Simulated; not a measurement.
# Converging the field response of a CeO2 (111) film

Which settings does the induced dipole of a CeO2 (111) film need, and which can be cut?

Main program and level: unnamed code; plane-wave DFT, PBE, built-in PAW, in the first sound run; inputs show where later runs differ.

### Step 1. The structure

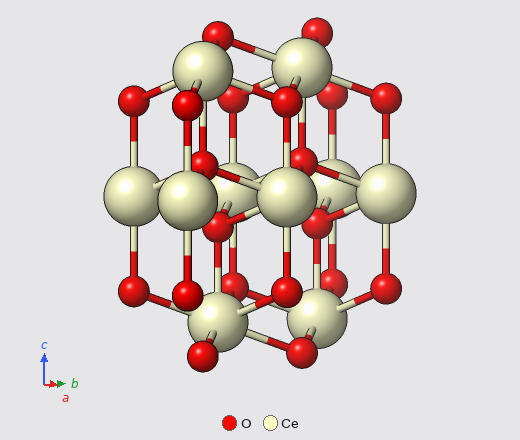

Start, viewed from the side, with the c axis up; oxygen red, cerium light yellow. 1×2×1 cells are drawn. Some periodic images of atoms are drawn too.

The cell holds 9 atoms: 6 O and 3 Ce. Cell: a = 3.825 Å, b = 3.825 Å, c = 25.809 Å, α = 90.0°, β = 90.0°, γ = 120.0°. It derives from CeO2 (fluorite CeO2). Vacuum lies along c.

Structure file:

```cif
data_structure
_symmetry_space_group_name_H-M 'P 1'
_symmetry_Int_Tables_number 1
_cell_length_a 3.8254
_cell_length_b 3.8254
_cell_length_c 25.8087
_cell_angle_alpha 90.000
_cell_angle_beta 90.000
_cell_angle_gamma 120.000
_cell_volume 327.09
loop_
_atom_site_label
_atom_site_type_symbol
_atom_site_fract_x
_atom_site_fract_y
_atom_site_fract_z
_atom_site_occupancy
O1 O 0.66667 0.33333 0.34872 1
Ce2 Ce 0.33333 0.66667 0.37898 1
O3 O 0.00000 0.00000 0.40923 1
O4 O 0.33333 0.66667 0.46974 1
Ce5 Ce 0.00000 0.00000 0.50000 1
O6 O 0.66667 0.33333 0.53026 1
O7 O 0.00000 0.00000 0.59077 1
Ce8 Ce 0.66667 0.33333 0.62102 1
O9 O 0.33333 0.66667 0.65128 1
```

### Step 2. Single point, setting first choice

The first choice: the default cutoff of 420 eV, a 12×12×1 mesh, 18 Å of vacuum, 0.1 V/Å and a tight threshold. Each later run changes one input against this one; other functionals and files bring their own cutoffs.

The input, input.yaml:

```yaml
crystal:
  lattice:
    - [3.82544769, 0.0, 0.0]
    - [-1.91272384, 3.31293488, 0.0]
    - [0.0, 0.0, 25.8086623908]
  atoms:
    - { symbol: O, position: [0.66666667, 0.33333333, 0.348720126] }
    - { symbol: Ce, position: [0.33333333, 0.66666667, 0.3789761008] }
    - { symbol: O, position: [0.0, 0.0, 0.4092320756] }
    - { symbol: O, position: [0.33333333, 0.66666667, 0.4697440252] }
    - { symbol: Ce, position: [0.0, 0.0, 0.5] }
    - { symbol: O, position: [0.66666667, 0.33333333, 0.5302559748] }
    - { symbol: O, position: [0.0, 0.0, 0.5907679244] }
    - { symbol: Ce, position: [0.66666667, 0.33333333, 0.6210238992] }
    - { symbol: O, position: [0.33333333, 0.66666667, 0.651279874] }
kpoints:
  mp_grid: { grid: [12, 12, 1] }
hamiltonian:
  xc: pbe
scf:
  occupations: { method: fixed }
  convergence: { dr2_threshold: 1.0e-10 }
efield:
  axis: 3
  dipole_correction: true
  ramp_position: 0.97
  ramp_width: 0.06
  amplitude: 0.1
output:
  write_potential: true
  write_density: true
  volumetric_format: npy
```

Run with:

```sh
$ dft run input.yaml --threads 4 --pin off --max-ram 6144MiB --backend cpu --events-out ev --progress --plain --runs-dir out
```

Numbers of over 12 decimals in the logs are rounded to 6 here.

The program printed:

```text
Engine: dft, x86_64-unknown-linux-gnu
Pseudopotentials: kind: paw
Pseudopotential: O, paw, valence charge 6, recommended cutoff 420 eV (normal), O.paw
Pseudopotential: Ce, paw, valence charge 12, recommended cutoff 420 eV (normal), Ce.paw
Functional definition: PBE
  parameter kappa = 0.804
  parameter beta = 0.066725
  exchange = pbe_x(kappa = kappa, mu = beta*pi^2/3)
  correlation = pbe_c(beta = beta)
Crystal: 9 atoms, lattice volume = 327.085 Å³
Basis set: ecut = 420 eV, 6363 PW (Γ)
Bands: 45, of which v1, the nominal top of the filled ones, is band 36 counted from 1 (35 counted from 0)
Symmetry: 6 space group operations
k-points: 19 of 144 (time reversal used)
Non-local potential: O, projectors of the file, l = 0: 2, l = 1: 2, l = 2: 1
Non-local potential: Ce, projectors of the file, l = 0: 3, l = 1: 2, l = 2: 2, l = 3: 3
PAW form: soft (Blöchl's): semilocal exchange-correlation on the pseudo side does not see the compensation charge
PAW one-centre angular grid: O, 110 points (default); XC on 64 Gauss nodes
PAW one-centre angular grid: Ce, 590 points (default); XC on 64 Gauss nodes
Initial density: superposition of atomic densities (neutral atoms: chi_scale 0, normalization atom, screened)
Initial wavefunctions: pseudopotential atomic-orbital guess
Functional: x = pbe(κ = 0.804, μ = 0.219515), c = pbe(β = 0.066725)
SCF iter   1: F=—  HF=-23163.706799 eV  |F-HF|=—  |Δ(HF+E_count)|=         —  Δρ=1.36e-1  dr2=7.04e1  ethr=3.10e-3  p=0.072 e·Å  D=3.99e-2 V/Å  ΔV_dip=-1.03 eV  dr2_dipole=1.26e-3  V_vac-E_F(+/−)=13.64/12.31 eV  ⟨swp⟩=7.1  Hψ=3992  notcnv=0  defer=113
efield: sawtooth ramp at fractional position 0.9700 (set: `efield.ramp_position`, or a place that a band, a saddle search or an elastic batch's reference lends), width 0.0600; the density the first Hamiltonian is built on has a dipole p = 0.072 e·Å; the dipole correction subtracts the counter field D = 3.99e-2 V/Å, which shifts the + side's vacuum level by -1.03 eV against the − side's; the planar-averaged density in the ramp window peaks in size at 1.6e-6 e/Å³
preconditioner: auto → Resta (q_TF=auto, 2.120 Å⁻¹)  ε∞=2.5  [insulator: Δε(μ)=6.172 eV  Ē_g=13.721 eV  n_scr=58 (ndim 8)  ℏωp=16.7 eV  f_vac=0.563  ε∞_Penn≈2.5  vacuum switching on, ρ_ref=1.4e-2 e/Å³]
SCF iter   2: F=—  HF=-23175.946754 eV  |F-HF|=—  |Δ(HF+E_count)|=    1.22e1  Δρ=5.24e-1  dr2=1.11e3  ethr=3.10e-3  p=0.056 e·Å  D=3.09e-2 V/Å  ΔV_dip=-0.80 eV  dr2_dipole=3.16e1  V_vac-E_F(+/−)=10.18/8.62 eV  ⟨swp⟩=8.9  Hψ=5975  notcnv=0  defer=110  κ⁻¹=1.0e0(r=1)
SCF iter   3: F=—  HF=-23153.233611 eV  |F-HF|=—  |Δ(HF+E_count)|=    2.27e1  Δρ=8.45e-2  dr2=1.79e2  ethr=3.10e-3  p=0.444 e·Å  D=2.46e-1 V/Å  ΔV_dip=-6.34 eV  dr2_dipole=6.60e1  V_vac-E_F(+/−)=4.04/8.02 eV  ⟨swp⟩=11.2  Hψ=5518  notcnv=0  defer=133  κ⁻¹=4.7e-2(r=2)
SCF iter   4: F=—  HF=-23153.795878 eV  |F-HF|=—  |Δ(HF+E_count)|=   5.62e-1  Δρ=8.18e-2  dr2=2.61e1  ethr=3.10e-3  p=-0.053 e·Å  D=-2.93e-2 V/Å  ΔV_dip=0.76 eV  dr2_dipole=6.30e-2  V_vac-E_F(+/−)=9.09/5.98 eV  ⟨swp⟩=7.7  Hψ=3160  notcnv=0  defer=103  κ⁻¹=2.2e-3(r=3)
SCF iter   5: F=—  HF=-23151.059094 eV  |F-HF|=—  |Δ(HF+E_count)|=    2.74e0  Δρ=6.87e-2  dr2=1.81e1  ethr=3.10e-3  p=0.012 e·Å  D=6.44e-3 V/Å  ΔV_dip=-0.17 eV  dr2_dipole=6.03e-3  V_vac-E_F(+/−)=8.18/5.99 eV  ⟨swp⟩=2.8  Hψ=1544  notcnv=0  defer=94  κ⁻¹=2.2e-4(r=4)
SCF iter   6: F=—  HF=-23148.878802 eV  |F-HF|=—  |Δ(HF+E_count)|=    2.18e0  Δρ=5.21e-2  dr2=1.04e1  ethr=3.10e-3  p=0.076 e·Å  D=4.19e-2 V/Å  ΔV_dip=-1.08 eV  dr2_dipole=1.01e-2  V_vac-E_F(+/−)=7.21/5.93 eV  ⟨swp⟩=4.9  Hψ=1885  notcnv=0  defer=101  κ⁻¹=6.2e-5(r=5)
SCF iter   7: F=—  HF=-23146.972099 eV  |F-HF|=—  |Δ(HF+E_count)|=    1.91e0  Δρ=2.55e-2  dr2=2.75e0  ethr=3.10e-3  p=0.157 e·Å  D=8.68e-2 V/Å  ΔV_dip=-2.24 eV  dr2_dipole=1.33e-1  V_vac-E_F(+/−)=5.84/5.72 eV  ⟨swp⟩=5.8  Hψ=2617  notcnv=0  defer=101  κ⁻¹=3.6e-5(r=6)
SCF iter   8: F=—  HF=-23146.764754 eV  |F-HF|=—  |Δ(HF+E_count)|=   2.07e-1  Δρ=1.78e-2  dr2=1.53e0  ethr=3.10e-3  p=0.166 e·Å  D=9.20e-2 V/Å  ΔV_dip=-2.37 eV  dr2_dipole=1.69e-1  V_vac-E_F(+/−)=5.72/5.74 eV  ⟨swp⟩=2.2  Hψ=982  notcnv=0  defer=99  κ⁻¹=4.4e-6(r=7)
SCF iter   9: F=—  HF=-23146.558512 eV  |F-HF|=—  |Δ(HF+E_count)|=   2.06e-1  Δρ=5.32e-3  dr2=5.43e-1  ethr=2.13e-3  p=0.169 e·Å  D=9.34e-2 V/Å  ΔV_dip=-2.41 eV  dr2_dipole=1.95e-1  V_vac-E_F(+/−)=5.81/5.86 eV  ⟨swp⟩=3.4  Hψ=1235  notcnv=0  defer=102  κ⁻¹=2.0e-6(r=8)
SCF iter  10: F=—  HF=-23146.521647 eV  |F-HF|=—  |Δ(HF+E_count)|=   3.69e-2  Δρ=3.94e-3  dr2=3.33e-1  ethr=7.54e-4  p=0.143 e·Å  D=7.89e-2 V/Å  ΔV_dip=-2.04 eV  dr2_dipole=1.16e-1  V_vac-E_F(+/−)=6.14/5.82 eV  ⟨swp⟩=2.9  Hψ=1124  notcnv=0  defer=110  κ⁻¹=3.9e-6(r=8)
[...]
SCF iter  16: F=—  HF=-23146.465716 eV  |F-HF|=—  |Δ(HF+E_count)|=   2.64e-6  Δρ=1.11e-4  dr2=5.28e-5  ethr=2.37e-7  p=0.059 e·Å  D=3.25e-2 V/Å  ΔV_dip=-0.84 eV  dr2_dipole=4.45e-6  V_vac-E_F(+/−)=7.11/5.59 eV  ⟨swp⟩=4.7  Hψ=1669  notcnv=0  defer=129  κ⁻¹=2.1e-5(r=8)
SCF iter  17: F=—  HF=-23146.465716 eV  |F-HF|=—  |Δ(HF+E_count)|=   3.23e-9  Δρ=2.86e-5  dr2=2.74e-6  ethr=7.33e-8  p=0.058 e·Å  D=3.22e-2 V/Å  ΔV_dip=-0.83 eV  dr2_dipole=2.40e-7  V_vac-E_F(+/−)=7.11/5.58 eV  ⟨swp⟩=3.3  Hψ=1465  notcnv=0  defer=130  κ⁻¹=2.4e-5(r=8)
SCF iter  18: F=—  HF=-23146.465805 eV  |F-HF|=—  |Δ(HF+E_count)|=   8.82e-5  Δρ=1.67e-5  dr2=7.94e-7  ethr=3.81e-9  p=0.058 e·Å  D=3.22e-2 V/Å  ΔV_dip=-0.83 eV  dr2_dipole=1.03e-8  V_vac-E_F(+/−)=7.11/5.58 eV  ⟨swp⟩=2.7  Hψ=1632  notcnv=0  defer=121  κ⁻¹=3.1e-6(r=8)
SCF iter  19: F=—  HF=-23146.465805 eV  |F-HF|=—  |Δ(HF+E_count)|=   2.69e-7  Δρ=8.98e-6  dr2=2.60e-7  ethr=1.10e-9  p=0.058 e·Å  D=3.22e-2 V/Å  ΔV_dip=-0.83 eV  dr2_dipole=1.63e-10  V_vac-E_F(+/−)=7.11/5.58 eV  ⟨swp⟩=2.0  Hψ=1172  notcnv=0  defer=121  κ⁻¹=8.7e-7(r=8)
SCF iter  20: F=—  HF=-23146.465805 eV  |F-HF|=—  |Δ(HF+E_count)|=   9.93e-8  Δρ=4.08e-6  dr2=5.53e-8  ethr=3.61e-10  p=0.058 e·Å  D=3.22e-2 V/Å  ΔV_dip=-0.83 eV  dr2_dipole=9.47e-11  V_vac-E_F(+/−)=7.11/5.58 eV  ⟨swp⟩=2.2  Hψ=1236  notcnv=0  defer=121  κ⁻¹=4.9e-7(r=8)
SCF iter  21: F=—  HF=-23146.465805 eV  |F-HF|=—  |Δ(HF+E_count)|=   1.59e-8  Δρ=3.18e-6  dr2=4.20e-8  ethr=7.68e-11  p=0.058 e·Å  D=3.22e-2 V/Å  ΔV_dip=-0.83 eV  dr2_dipole=2.08e-10  V_vac-E_F(+/−)=7.11/5.58 eV  ⟨swp⟩=2.6  Hψ=1623  notcnv=0  defer=121  κ⁻¹=4.7e-5(r=8)
SCF iter  22: F=—  HF=-23146.465805 eV  |F-HF|=—  |Δ(HF+E_count)|=  1.64e-10  Δρ=1.12e-6  dr2=3.26e-9  ethr=5.83e-11  p=0.058 e·Å  D=3.22e-2 V/Å  ΔV_dip=-0.83 eV  dr2_dipole=9.16e-12  V_vac-E_F(+/−)=7.11/5.58 eV  ⟨swp⟩=2.2  Hψ=1226  notcnv=0  defer=121  κ⁻¹=2.9e-6(r=8)
SCF iter  23: F=—  HF=-23146.465805 eV  |F-HF|=—  |Δ(HF+E_count)|=   1.78e-9  Δρ=6.23e-7  dr2=1.11e-9  ethr=4.53e-12  p=0.058 e·Å  D=3.22e-2 V/Å  ΔV_dip=-0.83 eV  dr2_dipole=1.15e-13  V_vac-E_F(+/−)=7.11/5.58 eV  ⟨swp⟩=2.4  Hψ=1500  notcnv=0  defer=121  κ⁻¹=7.8e-6(r=8)
SCF iter  24: F=—  HF=-23146.465805 eV  |F-HF|=—  |Δ(HF+E_count)|=  3.93e-10  Δρ=4.00e-7  dr2=4.38e-10  ethr=1.55e-12  p=0.058 e·Å  D=3.22e-2 V/Å  ΔV_dip=-0.83 eV  dr2_dipole=1.18e-13  V_vac-E_F(+/−)=7.11/5.58 eV  ⟨swp⟩=2.4  Hψ=1261  notcnv=0  defer=121  κ⁻¹=5.1e-6(r=8)
SCF iter  25: F=-23146.465805 eV  HF=-23146.465805 eV  |F-HF|=7.28e-12  |Δ(HF+E_count)|=  2.33e-10  Δρ=9.84e-8  dr2=2.78e-11  ethr=1.00e-12  p=0.058 e·Å  D=3.22e-2 V/Å  ΔV_dip=-0.83 eV  dr2_dipole=1.15e-13  V_vac-E_F(+/−)=7.11/5.58 eV  ⟨swp⟩=18.6  Hψ=6038  notcnv=0
SCF 1 converged in 25 iterations: F = -23146.465805 eV  dr2 = 2.78e-11
  greatest PAW one-centre occupation: 0.988 electrons in one spin orbital (limit 2), on the Ce atom at site 4 (counted from 0), in its partial waves of l = 0
WARN: The output density's exchange-correlation potential varies sharply where the density is thin. Do not read a vacuum level from v_tot or v_xc, or from such a field of the output density. On a cell that repeats whose density bears no net charge and no dipole along the vacuum's axis use v_es (v_loc + v_h of the components); under efield.dipole_correction with no amplitude use v_es + v_field, which holds any externa [...]
SCF converged after 25 iterations
Stability not checked: this state was not tested for a lower state beside it, because the mixer in use, unlike msr1, does not test its closes by its own steps (another_mixer; see scf.mixing.algorithm and scf.lower_state_search)
Free energy (F): -23146.465805 eV
Harris-Foulkes:  -23146.465805 eV  (|F-HF|=7.28e-12)
Internal energy: -23146.465805 eV  (E = F + TS)
E sigma→0 (E₀):  -23146.465805 eV
Fermi energy:    0.033060 eV
Dipole field:    D = 0.032160 V/Å  (p = 0.058132 e·Å, saw-weighted, corrected)
Work function:   not extracted (applied field tilts the vacuum); planar V_es + V_field profile in the machine report
Levels:          The Fermi level and band energies are counted from a zero that moves with the ramp; work functions are not
--- Per-component energies (eV) ---
  E_band       = -704.265732
  E_kinetic    = 2208.178702
  E_local      = -69061.846341  (includes V_loc(G=0)·N_el)
  E_nonlocal   = 99.648620
  E_hartree    = 33736.537518
  E_xc         = -1135.574093
  E_vxc        = -1337.372169  (∫ρ·V_xc dr)
  E_paw        = -17359.025227  (= ΣΔE_a)
  E_vpaw       = -85.960361  (= ΣTr[D̂ρ^β])
  E_aug_tail   = 0.014504  (compensation charges beyond the density's cutoff)
  E_efield     = -0.004878  (sawtooth field / dipole correction)
  E_vefield    = -0.003944  (∫n·V_field dr)
  E_ewald      = 28365.605389
  E_smearing   = -0.000000  (= −TS)
  E_closure    = 0.000000  (closes the sum)
  Σ components = -23146.465805   (vs F -23146.465805, Δ=0.00e0)
--- Band table (eV; the first three rows and the last of 19) ---
  k-point 0: bands = [... 32 lower, -0.4443, -0.4443, -0.3524, -0.3524, 1.9393, 2.0718, 2.0718, 2.1310, ... 5 higher]
  k-point 1: bands = [... 32 lower, -0.4219, -0.3477, -0.3384, -0.2491, 1.9478, 2.0683, 2.0746, 2.1316, ... 5 higher]
  k-point 2: bands = [... 32 lower, -0.4215, -0.2850, -0.2134, -0.0640, 1.9698, 2.0581, 2.0822, 2.1299, ... 5 higher]
  k-point 18: bands = [... 32 lower, -0.5177, -0.3579, -0.1540, -0.1020, 1.9873, 2.0230, 2.0623, 2.0852, ... 5 higher]
```

It took 5.9 s on 4 threads of AMD EPYC 9R45, shared host; peak memory 0.86 GiB; 23 s of CPU time.

Numbers from this step:

| Quantity | Value |
| --- | --- |
| gap on the k-mesh | 1.906 eV |
| dipole along the normal | 0.05813 e·Å |
| equivalent conductor thickness p/(ε₀AE) | 8.300 Å |

Running mean over 3.123 Å of the planar mean, with the applied field; the ramp of the sawtooth is left out. Table of electron's electrostatic potential energy less the highest filled level by z:

| z (Å) | electron's electrostatic potential energy less the highest filled level (eV) |
| --- | --- |
| 4 | 5.90 |
| 5 | 6.00 |
| 6 | 6.08 |
| 7 | 5.67 |
| 8 | 1.60 |
| 9 | -3.61 |
| 10 | -5.25 |
| 11 | -5.32 |
| 12 | -5.35 |
| 13 | -5.34 |
| 14 | -5.31 |
| 15 | -5.25 |
| 16 | -5.13 |
| 17 | -2.60 |
| 18 | 2.87 |
| 19 | 6.30 |
| 20 | 6.66 |
| 21 | 6.77 |
| 22 | 6.87 |

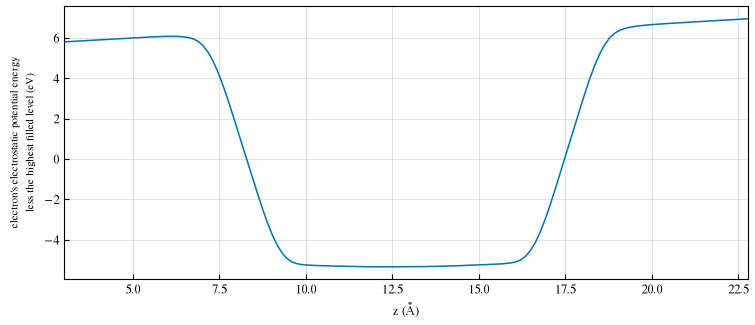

Electron's electrostatic potential energy less the highest filled level against z.

The dipole corresponds to a conductor 8.300 Å thick.

### Step 3. Single point, box 25.8 Å

input.yaml, as its differences from that of step 2:

```diff
@@ -28,2 +28,4 @@
   amplitude: 0.1
+basis:
+  ecutwfc: "250 eV"
 output:
```

The program printed:

```text
Warning: basis.ecutwfc = 250 eV is below the records' recommended 420 eV, and the density's cutoff is lower with it unless basis.ecutrho_ratio is high enough to keep the records' density cutoff: compare with a run at a higher cutoff
[...]
k-point 0: bands = [... 32 lower, -0.4892, -0.4892, -0.3959, -0.3959, 1.8054, 1.9613, 1.9613, 2.0177, ... 5 higher]
  k-point 1: bands = [... 32 lower, -0.4641, -0.3910, -0.3818, -0.2882, 1.8150, 1.9613, 1.9720, 2.0252, ... 5 higher]
  k-point 2: bands = [... 32 lower, -0.4542, -0.3247, -0.2605, -0.0998, 1.8447, 1.9487, 1.9694, 2.0260, ... 5 higher]
  k-point 18: bands = [... 32 lower, -0.5749, -0.4396, -0.2531, -0.2034, 1.8766, 1.9095, 1.9526, 1.9724, ... 5 higher]
[key lines of the parts left out:]
SCF converged after 21 iterations
Free energy (F): -23134.452815 eV
Fermi energy:    -0.014963 eV
Dipole field:    D = 0.032312 V/Å  (p = 0.058407 e·Å, saw-weighted, corrected)
```

Run time: 2.7 s. Hardware: 4 threads; peak memory 0.56 GiB; 10 s of CPU time.

The dipole corresponds to a conductor 8.339 Å thick, +0.47 % from the first choice, at 0.46 times its CPU time.

### Step 4. Single point, box 25.8 Å (run 2)

input.yaml, as its differences from that of step 3:

```diff
@@ -29,3 +29,3 @@
 basis:
-  ecutwfc: "250 eV"
+  ecutwfc: "330 eV"
 output:
```

The program printed:

```text
[...]
Crystal: 9 atoms, lattice volume = 327.085 Å³
Basis set: ecut = 330 eV, 4469 PW (Γ)
Bands: 45, of which v1, the nominal top of the filled ones, is band 36 counted from 1 (35 counted from 0)
Symmetry: 6 space group operations
k-points: 19 of 144 (time reversal used)
[...]
k-point 0: bands = [... 32 lower, -0.4429, -0.4429, -0.3516, -0.3516, 1.9503, 2.0838, 2.0838, 2.1423, ... 5 higher]
  k-point 1: bands = [... 32 lower, -0.4218, -0.3465, -0.3375, -0.2480, 1.9588, 2.0804, 2.0870, 2.1432, ... 5 higher]
  k-point 2: bands = [... 32 lower, -0.4209, -0.2849, -0.2129, -0.0641, 1.9809, 2.0702, 2.0940, 2.1422, ... 5 higher]
  k-point 18: bands = [... 32 lower, -0.5092, -0.3578, -0.1498, -0.0973, 1.9986, 2.0346, 2.0745, 2.0974, ... 5 higher]
[key lines of the parts left out:]
SCF converged after 23 iterations
Free energy (F): -23145.353023 eV
Fermi energy:    0.033605 eV
Dipole field:    D = 0.032153 V/Å  (p = 0.058119 e·Å, saw-weighted, corrected)
```

Elapsed: 3.9 s, on 4 threads; peak memory 0.71 GiB; 15 s of CPU time.

The dipole corresponds to a conductor 8.298 Å thick, -0.02 % from the first choice, at 0.66 times its CPU time.

### Step 5. Single point, box 25.8 Å (run 3)

input.yaml, as its differences from that of step 4:

```diff
@@ -29,3 +29,3 @@
 basis:
-  ecutwfc: "330 eV"
+  ecutwfc: "600 eV"
 output:
```

The program printed:

```text
[...]
Crystal: 9 atoms, lattice volume = 327.085 Å³
Basis set: ecut = 600 eV, 10969 PW (Γ)
Bands: 45, of which v1, the nominal top of the filled ones, is band 36 counted from 1 (35 counted from 0)
Symmetry: 6 space group operations
k-points: 19 of 144 (time reversal used)
[...]
k-point 0: bands = [... 32 lower, -0.4443, -0.4443, -0.3524, -0.3524, 1.9393, 2.0718, 2.0718, 2.1310, ... 5 higher]
  k-point 1: bands = [... 32 lower, -0.4217, -0.3474, -0.3383, -0.2489, 1.9478, 2.0682, 2.0745, 2.1315, ... 5 higher]
  k-point 2: bands = [... 32 lower, -0.4213, -0.2848, -0.2132, -0.0638, 1.9698, 2.0580, 2.0821, 2.1298, ... 5 higher]
  k-point 18: bands = [... 32 lower, -0.5174, -0.3577, -0.1537, -0.1017, 1.9873, 2.0230, 2.0623, 2.0851, ... 5 higher]
[key lines of the parts left out:]
SCF converged after 22 iterations
Free energy (F): -23146.501103 eV
Fermi energy:    0.033295 eV
Dipole field:    D = 0.032160 V/Å  (p = 0.058133 e·Å, saw-weighted, corrected)
```

Elapsed: 9.5 s, on 4 threads; peak memory 1.3 GiB; 37 s of CPU time.

The dipole corresponds to a conductor 8.300 Å thick, +0.00 % from the first choice, at 1.6 times its CPU time.

### Step 6. Single point, box 25.8 Å (run 4)

input.yaml, as its differences from that of step 5:

```diff
@@ -16,3 +16,3 @@
 kpoints:
-  mp_grid: { grid: [12, 12, 1] }
+  mp_grid: { grid: [1, 1, 1] }
 hamiltonian:
@@ -28,4 +28,2 @@
   amplitude: 0.1
-basis:
-  ecutwfc: "600 eV"
 output:
```

The program printed:

```text
[...]
Crystal: 9 atoms, lattice volume = 327.085 Å³
Basis set: ecut = 420 eV, 6363 PW (Γ)
Bands: 45, of which v1, the nominal top of the filled ones, is band 36 counted from 1 (35 counted from 0)
Symmetry: 6 space group operations
k-points: 1
[...]
Internal energy: -23155.421466 eV  (E = F + TS)
E sigma→0 (E₀):  -23155.421466 eV
Fermi energy:    -0.515994 eV
Dipole field:    D = 0.032269 V/Å  (p = 0.058329 e·Å, saw-weighted, corrected)
Work function:   not extracted (applied field tilts the vacuum); planar V_es + V_field profile in the machine report
[...]
--- Band table (eV) ---
  k-point 0: bands = [... 32 lower, -0.6208, -0.6208, -0.5160, -0.5160, 1.9334, 2.1073, 2.1073, 2.1075, ... 5 higher]
[key lines of the parts left out:]
SCF converged after 21 iterations
Free energy (F): -23155.421466 eV
```

The job ended after 0.72 s (4 threads; peak memory 0.43 GiB).

The dipole corresponds to a conductor 8.328 Å thick, +0.34 % from the first choice, at 0.097 times its CPU time.

(Part 1 of 3 ends here.)

[Logs are printed without paths, hosts, clocks, repeated set-up lines and the standing remarks that a program may print on its own settings, such as how far it seeks lower states.]

[Hosts, paths, dates, database ids (printed as entryN), source tags and the programs' standing remarks are cut or masked in the printed files.]

[Maps of the electrostatic potential energy from the program leave out the sawtooth potential of an applied field or a dipole correction, so their vacuum need not be flat; planar profiles and work functions include it.]
